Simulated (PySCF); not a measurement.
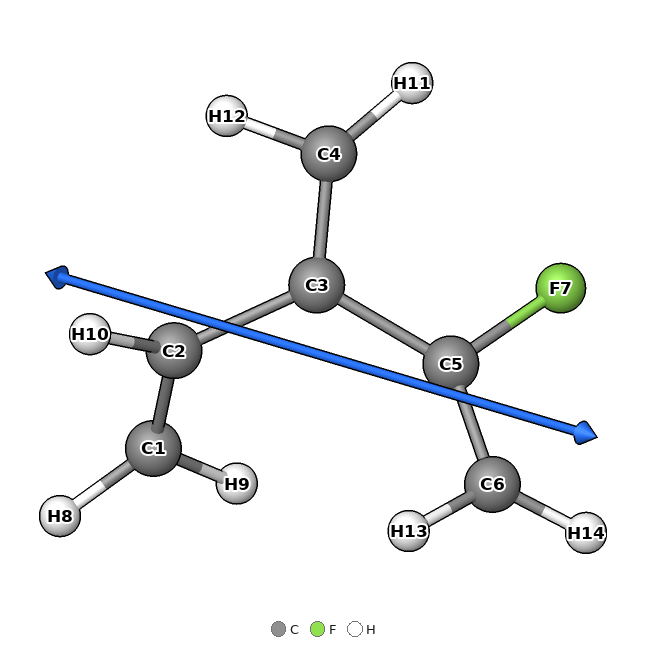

The double arrow shows the direction of the transition dipole to excited singlet state 3 (its length means nothing). Geometry: a distorted geometry made from a computed GFN2-xTB structure, not a minimum. Method: TDDFT PBE0/def2-SVPD, vertical, gas phase, core orbitals frozen in the response (PySCF 2.14.0).

> Where does the transition lie, and how strong is it?

5.68 eV (218 nm), oscillator strength 0.097, mainly HOMO−1 → LUMO (weight 0.80); transition dipole 2.12 D.

Time and hardware: the TDDFT PBE0/def2-SVPD run behind this (14 atoms in its input) needed 24 s of wall time on one thread (processor not recorded).
